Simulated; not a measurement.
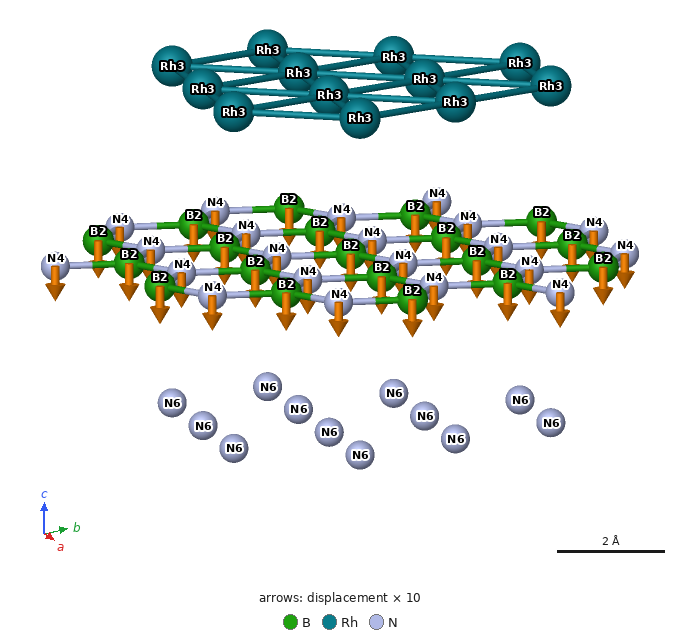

This is a relaxation of solid B2RhN3 (built on the Sn2GeTe3-164 type type). The starting structure is drawn; orange arrows show the displacements (the part carried along by the change of the cell is left out), 10 times their true length.

Style: ball-and-stick. Shown: the atoms within 5.8 Å of the atom that moves most (axes of the cell of the calculation), slightly off an axis.

Method: DFT, r2SCAN+rVV10, plane waves, PAW. (plane-wave cutoff 500 eV; k-point mesh 12 × 12 × 2; occupations fermi dirac; smearing width 0.03 eV; no spin polarisation; cell and atoms relaxed; force threshold 0.01 eV/Å; at most 120 steps)

Q: What happened in the run?

A: The largest moves relative to the cell, 0.073 Å, are those of B1 and B2. B2 goes along −c. Largest moves by element: B 0.073 Å, N 0.067 Å. Rh stays in place. Cell: a = b 2.478 → 2.477 Å (0.0 %), c 12.889 → 12.674 Å (−1.7 %). Volume −1.7 %. The space group stays P-3m1 (No. 164). The energy falls by 0.9 meV per atom in 3 accepted moves (5 points after the start). The largest force component goes from 0.074 to 0.0029 eV/Å. Pressure: −0.31 GPa at the start and −0.01 GPa at the end. The line search rejected the trial step at point 1 of the run. At 1 point the geometry stayed and the basis and grid were re-selected for the new cell (energy shift of less than 0.05 meV per atom at most each time). The run took 31 s on 2 threads of Intel(R) Xeon(R) 6975P-C (Granite Rapids), on a shared host, peak memory 0.77 GiB.
